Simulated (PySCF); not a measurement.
**CH$_{2}$OSi: a changed input and its effect**

System: CH$_{2}$OSi.
Method of run A: RKS PBE-D4/def2-TZVPP, density fitting (PySCF 2.14.0).

The geometry comes from this level: PBE0-D4/def2-TZVP. Text and figures count atoms from 1; the logs count them from 0 in places.

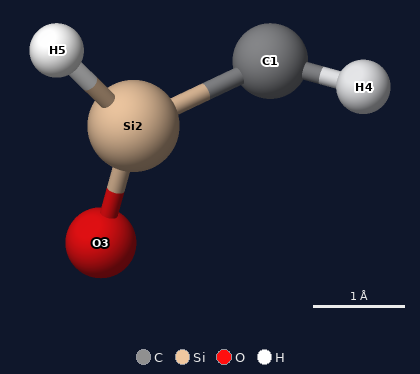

**Figure 1.** The structure (ball-and-stick view, seen at a tilt; atoms are numbered from 1 in the order of the input).

Input file, run A:
```python
import json, numpy as np
from pyscf import gto, scf, dft, mp, cc
EV, BOHR = 27.211386245988, 0.529177210903
mol = gto.M(atom="""
C -0.672267 -0.268765 0.941348
Si 0.438149 0.233254 -0.359390
O 0.960318 -0.968475 -1.149158
H -1.730188 -0.524282 0.859620
H 0.943162 1.627539 -0.338793
""", basis="def2-tzvpp", charge=0, spin=0, max_memory=4335, verbose=0)
def mean_field(mol, dm=None):
    mf = dft.RKS(mol, xc="pbe").density_fit()
    mf.conv_tol = 1e-9; mf.grids.level = 4
    mf.kernel(dm0=dm)
    if not mf.converged: mf = mf.newton().run(mf.mo_coeff, mf.mo_occ)
    assert mf.converged
    return mf
def d4(mol):
    from pyscf.dispersion.dftd4 import DFTD4Dispersion
    real = gto.M(atom=[(mol.atom_pure_symbol(i), mol.atom_coord(i)) for i in range(5)], unit='B', charge=mol.charge, spin=None, basis='def2-svp', verbose=0)
    r = DFTD4Dispersion(real, xc="pbe", atm=True).get_dispersion(grad=True); return r["energy"], r["gradient"]
def energy_and_gradient(mol, dm=None):
    mf = mean_field(mol, dm); e, g = d4(mol)
    return mf, (mf.e_tot + e) * EV, (mf.nuc_grad_method().kernel()[:5] + g) * EV / BOHR
out = {}
mf = mean_field(mol); e = d4(mol)[0]
out.update(energy=(mf.e_tot + e) * EV, converged=True, dispersion=e * EV)
out['s2'] = mf.spin_square()[0]; out['nelec'] = mol.nelec
print(f"Total energy {out['energy']:.6f} eV, <S^2> {out['s2']:.4f}")
json.dump(out, open("out.json", "w"), default=float)
```

Command:
```bash
OMP_NUM_THREADS=2 python run.py
```

Hardware: 2 threads of Oxide Virtual Turin-like, 27 GiB of memory available, shared host.

Output (run A):
```
Total energy -10983.949647 eV, <S^2> 0.0000
```

For run B the input was changed thus:
```diff
-    mf = dft.RKS(mol, xc="pbe").density_fit()
+    mf = dft.RKS(mol, xc="r2scan").density_fit()
-    r = DFTD4Dispersion(real, xc="pbe", atm=True).get_dispersion(grad=True); return r["energy"], r["gradient"]
+    r = DFTD4Dispersion(real, xc="r2scan", atm=True).get_dispersion(grad=True); return r["energy"], r["gradient"]
```

What does this change do to the results?

The total energies belong to different models, so their difference says nothing on which is more stable or more accurate. The functional changes from PBE to r2SCAN.

Output (run B):
```
Total energy -10988.994539 eV, <S^2> 0.0000
```

The two runs side by side:

```tsv
quantity	run A	run B
outcome	converged	converged
total energy (hartree)	−403.652704	−403.838101
basis functions	132	132
wall time (shared host)	9.2 s	12 s
```
